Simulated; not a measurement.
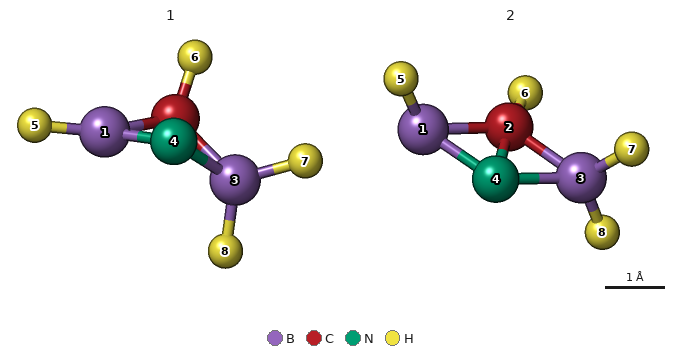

Two geometries of CH₄B₂N (charge −1), drawn at one scale. One is the start of a relaxation, the other its converged end. A ball-and-stick model, seen from a free direction.

Method: RKS PBE-D4/def2-SVPD. Settings: force threshold 0.03 eV/Å; at most 250 steps.

Which of the two is the end point?

Structure 1 is the relaxed one. Over 11 accepted moves (12 points after the start) the energy falls by 452.5 kJ/mol. Largest force component: 4.7 eV/Å at the start, 0.02 eV/Å at the end. The line search rejected the trial step at point 10 of the run, counted from 0. The atom that moves furthest after the best rigid fit is H5 (1.02 Å). Largest moves by element: H 1.02 Å, N 0.83 Å, B 0.38 Å, C 0.32 Å. Among the contacts that change: C2–N4 1.325 → 1.697 Å, B1–N4 1.547 → 1.394 Å, C2–H6 1.060 → 1.116 Å, C2–B3 1.559 → 1.602 Å. Among the angles between lasting bonds that change: N4–C2–H6 170.3° → 114.1°, C2–B1–H5 119.7° → 149.5°, B1–C2–B3 128.6° → 98.8°.

The run behind this (8 atoms in its input) needed 26 s of wall time on 2 threads of Arm Neoverse V2. The command was `dft run in.yaml --threads 2 --pin off --events-out ev --progress --plain --max-ram 4352MiB`. The host was shared with other jobs. The program was a development build.
